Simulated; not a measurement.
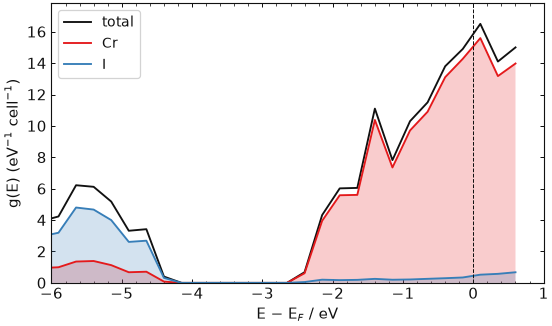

Density of states. Energies are counted from the Fermi level. The partial curves are projected on Löwdin-orthogonalised atomic shells.

The material is Cr₂I, space group P1 (No. 1), 6 atoms in the cell, a cell with substituted atoms; a = 4.04 Å, b = 4.22 Å, c = 7.42 Å, α = 93.82°, β = 95.25°, γ = 88.27°.

DFT with PBE, PAW plane waves, no spin polarisation, 5×4×3 k mesh, Fermi-Dirac smearing of 0.1 eV.

What is the density of states at the Fermi level?

It is a metal. The density of states at the Fermi level is about 16 per eV and cell (mean within 0.25 eV), or 2.6 per atom.

What carries the states at the Fermi level?

By projected weight, the states within 0.3 eV of the Fermi level are Cr almost alone.

Where is the tallest peak in the window, and which states make it?

The tallest peak in the window is at 0.1 eV; by projected weight it is Cr almost alone.

The run has no spin polarisation, so a magnetic state may lie lower. The structure was built from a prototype or by substitution, so it need not be a known phase. The atoms aren't at rest in this cell (largest force 6.4 eV/Å), so the relaxed material can differ. The cell is at −9 GPa in this functional.

The run behind this (6 atoms in its input) took 28 s on 2 threads (processor not recorded). The program was a development build.
